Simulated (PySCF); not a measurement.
C5H8O3: NMR shielding calculation

C5H8O3, computed with GIAO LDA/pcSseg-1 NMR shielding, non-relativistic, gas phase (PySCF 2.14.0).

Some settings of this run were made unusual or wrong on purpose. The geometry comes from this level: GFN2-xTB, altered.

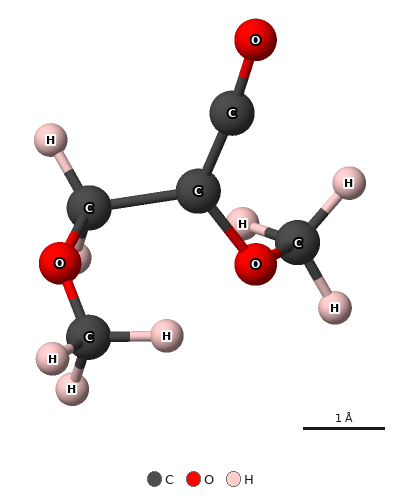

Figure 1. The input geometry (ball-and-stick view, seen at a tilt).

**What the run reported**

```csv
quantity,value
outcome,converged
total energy,−417.035455 hartree
HOMO,−4.87 eV
LUMO,−1.85 eV
dipole moment,2.17 D
"isotropic shielding, C",3.6 to 151.6 ppm
"isotropic shielding, O",−26.5 to 388.9 ppm
"isotropic shielding, H",27.8 to 31.5 ppm
hardware,"1 CPU thread, shared host"
wall time,33 s
peak memory,0.68 GiB
```

Some settings of this run were drawn to be unusual or wrong. It converged; results that depend on the unusual settings are not reference values.

**The input**
```
{"job": {"kind": "nmr", "xc": "LDA", "basis": "pcSseg-1", "pop": true, "scf": {"max_cycle": 80}}, "charge": 0, "multiplicity": 1}
C     -2.087370    -0.099638     0.745962
O     -1.798025     0.431640    -0.070047
C     -0.585092     0.250658    -0.706403
C      0.439295     0.498686     0.177745
C      0.857501     1.590710     0.265648
O      1.207103     2.578947     0.249895
O      0.812383    -0.456314     0.898836
C      1.946827    -0.939813     0.584089
H     -1.492090     0.068435     1.512377
H     -2.091104    -1.067017     0.552851
H     -2.995311     0.197266     0.959600
H     -0.544090    -0.718157    -0.909778
H     -0.464567     0.771790    -1.531360
H      2.080887    -1.712385     1.171542
H      1.965396    -1.233878    -0.356568
H      2.669082    -0.285700     0.730814
```

The first line tells a small driver script what to run in PySCF; the rest is the geometry in Å.

Launched with:
```bash
OMP_NUM_THREADS=1 python <driver script> task.json out
```

**Log**
```
final grid: 132640 points
cycle   1  E = -416.7228642337  dE =  3.661e+00  |g| = 1.294e+00  |ddm| = 4.051e+00
cycle   2  E = -415.2035552193  dE =  1.519e+00  |g| = 2.853e+00  |ddm| = 6.262e+00
cycle   3  E = -416.8923886778  dE = -1.689e+00  |g| = 7.953e-01  |ddm| = 5.664e+00
cycle   4  E = -417.0207405165  dE = -1.284e-01  |g| = 2.887e-01  |ddm| = 1.183e+00
cycle   5  E = -417.0238050747  dE = -3.065e-03  |g| = 2.452e-01  |ddm| = 4.075e-01
cycle   6  E = -417.0349838465  dE = -1.118e-02  |g| = 4.697e-02  |ddm| = 2.322e-01
cycle   7  E = -417.0353813841  dE = -3.975e-04  |g| = 1.931e-02  |ddm| = 6.742e-02
cycle   8  E = -417.0354530670  dE = -7.168e-05  |g| = 2.622e-03  |ddm| = 2.855e-02
cycle   9  E = -417.0354543313  dE = -1.264e-06  |g| = 9.810e-04  |ddm| = 4.409e-03
cycle  10  E = -417.0354545081  dE = -1.768e-07  |g| = 3.206e-04  |ddm| = 1.084e-03
cycle  11  E = -417.0354545268  dE = -1.873e-08  |g| = 1.014e-04  |ddm| = 4.434e-04
cycle  12  E = -417.0354545288  dE = -2.011e-09  |g| = 2.905e-05  |ddm| = 1.124e-04
cycle  13  E = -417.0354545290  dE = -1.721e-10  |g| = 4.586e-06  |ddm| = 3.929e-05
converged SCF energy = -417.0354545290

GIAO shielding tensors (ppm)
atom      isotropic    diamagn.    paramagn.     s11        s22        s33       span
  0 C      151.639     248.320     -96.681    121.774    136.274    196.869     75.095
  1 O      300.136     397.405     -97.268    160.658    347.461    392.290    231.632
  2 C      114.665     244.395    -129.730     79.949    104.660    159.385     79.436
  3 C      139.611     260.038    -120.427     89.338    132.871    196.625    107.287
  4 C        3.582     264.551    -260.970    -52.426    -20.470     83.640    136.066
  5 O      -26.485     405.884    -432.369   -159.221   -130.743    210.509    369.729
  6 O      388.877     397.334      -8.457    311.149    390.535    464.948    153.799
  7 C      145.031     246.290    -101.258    107.571    122.302    205.222     97.651
  8 H       28.887      31.970      -3.083     24.241     26.300     36.119     11.878
  9 H       29.753      32.202      -2.450     23.019     27.338     38.902     15.883
 10 H       27.803      33.490      -5.687     21.220     26.167     36.021     14.801
 11 H       30.665      31.787      -1.122     23.107     32.497     36.390     13.282
 12 H       29.027      32.226      -3.199     23.416     30.701     32.963      9.547
 13 H       30.399      32.145      -1.745     25.429     27.700     38.069     12.641
 14 H       31.325      32.602      -1.278     26.248     29.457     38.269     12.022
 15 H       31.451      32.463      -1.012     26.038     29.218     39.098     13.060
```

Hardware: one thread of AMD EPYC 7B13. The machine was shared with other jobs.
